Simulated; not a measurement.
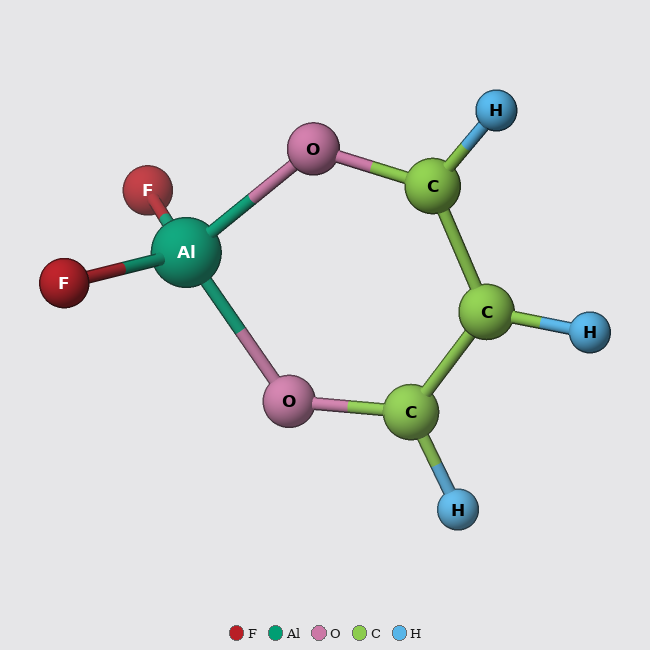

Starting geometry of the run.

The calculation was set up as follows.

```yaml
crystal:
  periodic: [false, false, false]
  atoms:
    - {symbol: F, position_ang: [-0.735754, -1.987452, 2.043181]}
    - {symbol: Al, position_ang: [0.414215, -1.059488, 1.319319]}
    - {symbol: F, position_ang: [1.963573, -1.147408, 1.866639]}
    - {symbol: O, position_ang: [-0.124918, 0.668488, 1.285238]}
    - {symbol: C, position_ang: [-0.392631, 1.330106, 0.236686]}
    - {symbol: C, position_ang: [-0.323392, 0.847848, -1.063807]}
    - {symbol: C, position_ang: [0.061149, -0.458675, -1.335417]}
    - {symbol: O, position_ang: [0.381967, -1.329344, -0.470615]}
    - {symbol: H, position_ang: [-0.702283, 2.366137, 0.399273]}
    - {symbol: H, position_ang: [-0.575698, 1.504492, -1.883781]}
    - {symbol: H, position_ang: [0.099072, -0.791804, -2.376216]}
basis:
  gaussian: {orbitals: "6-31G*"}
hamiltonian: {xc: {name: BLYP}, dispersion: d4}
md: {timestep: 0.5 fs, n_steps: 30, ensemble: nvt_langevin, temperature: 1000, initial_velocities: maxwell_boltzmann, friction: 0.01, seed: 853}
```

Command:

```sh
dft run in.yaml --threads 4 --pin off --events-out ev --progress --plain --max-ram 11315MiB
```

What the program printed (its end):

```
mean field -19287.41049850 eV, -708.7992623435 hartree, gradient 2.5e-5 eV, S^2 0.000000; 1 other end points of the search recorded, 0 dependent functions left out
the calculation of the forces begins
reference -19287.41086976 eV, -708.7992759871 hartree; 34, 34 occupied and 96, 96 virtual orbitals, 1347 factors
md step    30: t =    15.00 fs  T =   602.3 K  F+E_penalty+E_count = -19288.03056253 eV  E_kin = 0.856412 eV  (35 SCF iters, 3 dispersion substeps)
Total energy: -19288.03093380 eV, -708.8220629201 hartree
Atom 0 at    -0.734321    -1.885740     2.259104 Å, force     0.011401     0.044236    -0.697621 eV/Å
Atom 1 at     0.366396    -1.103474     1.253622 Å, force     1.233956    -0.496298     1.697211 eV/Å
Atom 2 at     1.945666    -1.244180     1.863440 Å, force    -0.619471     0.176160    -0.367219 eV/Å
Atom 3 at    -0.181828     0.663392     1.297765 Å, force     0.051977    -0.862317     1.387080 eV/Å
Atom 4 at    -0.452548     1.337122     0.278550 Å, force     0.777617     1.592337    -2.807796 eV/Å
Atom 5 at    -0.133139     0.947367    -1.095265 Å, force    -1.656459     0.131931     0.296730 eV/Å
Atom 6 at     0.133553    -0.387849    -1.380709 Å, force    -0.587087    -3.043277    -1.001594 eV/Å
Atom 7 at     0.466303    -1.353640    -0.533427 Å, force    -0.365766     0.878243    -0.102438 eV/Å
Atom 8 at    -0.857538     2.365020     0.452750 Å, force    -0.084313    -0.481899    -0.132154 eV/Å
Atom 9 at    -0.612750     1.479851    -1.949722 Å, force     0.587403     0.162678     0.715283 eV/Å
Atom 10 at    -0.103684    -0.950252    -2.384654 Å, force     0.650741     1.898208     1.012517 eV/Å
Dipole moment:    -0.465023     0.760142    -1.005159 e Å
```

The calculation finished and met its thresholds.

Time and hardware: the calculation behind this (11 atoms in its input) took 47 s (wall time) on 4 threads of Arm Neoverse V2. The host was shared, so the time is rough. The program was a development build.
